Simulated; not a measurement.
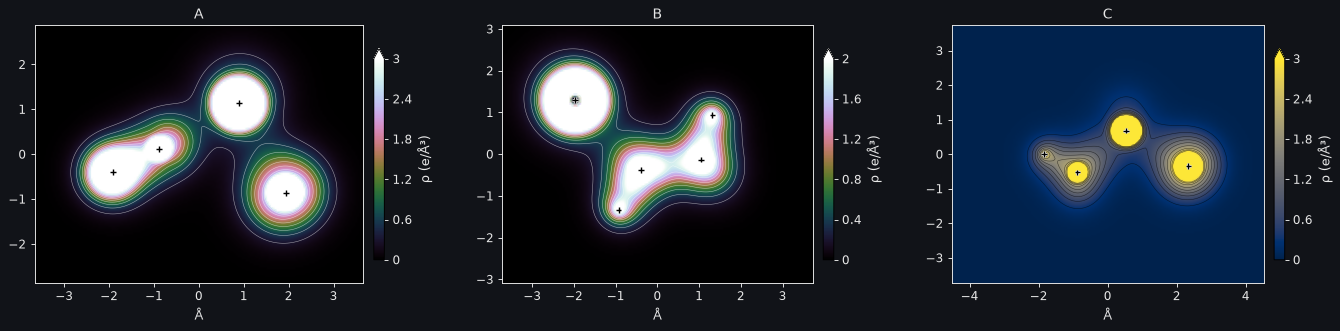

The total electron density of 3 systems, each on a plane through atoms (crosses mark nuclei in the plane).

Theory: isolated molecule in a Gaussian basis; Kohn-Sham density functional theory, functional PBE0.

System 1: CH$_{5}$ClSi (SMILES C[SiH2]Cl), the plane of atoms C1, Si3 and Cl2. Geometry: PBE0-D3(BJ)/def2-SVP.

```csv
atom,x (Å),y (Å),z (Å)
C,-0.1562,1.3570,0.0840
Cl,-0.7392,-1.8069,0.1827
Si,0.3524,-0.2152,0.9495
H,-1.2281,1.5546,0.2347
H,1.7972,-0.5117,0.7316
H,0.4143,2.2118,0.4810
H,0.0340,1.2845,-0.9973
H,0.0776,-0.1422,2.4130
```

System 2: C$_{2}$H$_{4}$In (SMILES C[CH+][In]) (charge +1, triplet), the plane of atoms C1, C2 and In3. Geometry: PBE0-D3(BJ)/def2-SVP; core potentials replace the inner electrons of In.

```yaml
atoms:
  - { symbol: C, position_ang: [-0.5019, -0.3063, 0.2104] }
  - { symbol: C, position_ang: [-0.4965, 0.2357, -1.1478] }
  - { symbol: In, position_ang: [-1.9649, 1.8674, -1.8616] }
  - { symbol: H, position_ang: [-1.2644, 0.1246, 0.8775] }
  - { symbol: H, position_ang: [0.4846, -0.1389, 0.6848] }
  - { symbol: H, position_ang: [-0.6721, -1.4001, 0.1772] }
  - { symbol: H, position_ang: [0.1592, -0.0253, -1.9891] }
```

System 3: CClGeO (SMILES O=[C]=[Ge][Cl]) (doublet), the molecular plane. Geometry: B3LYP-D3(BJ)/def2-SVP.

```xyz
4

C     0.3694    0.5159   -0.7982
Cl   -0.9062   -1.2322    1.2705
Ge    0.2574    0.6928    1.2431
O     0.4574    0.4596   -1.9387
```

Q: Match each panel to its system.

A: Panel A is system 3, CClGeO: the plane holds C, Cl, Ge and O. C–O (1.15 Å): the density is about 4 e/Å³ at the midpoint. Panel B is system 2, C$_{2}$H$_{4}$In: the plane holds C, In and H. C–C (1.46 Å): the density is about 1.8 e/Å³ at the midpoint. Panel C is system 1, CH$_{5}$ClSi: the plane holds C, Cl, Si and H. C–Si (1.87 Å): the density is about 0.98 e/Å³ at the midpoint.

Time and hardware: 3 timed runs behind this (inputs of 4 to 8 atoms) took 12 to 29 s of wall time each, on one thread of Intel Xeon at 2.5 GHz (Skylake/Cascade Lake). Launch command: `dft run input.yaml --threads 1 --pin off --max-ram 2610MiB --events-out events.jsonl --progress --plain --runs-dir runs`. The hosts were shared, so the times are rough. The program was a development build.
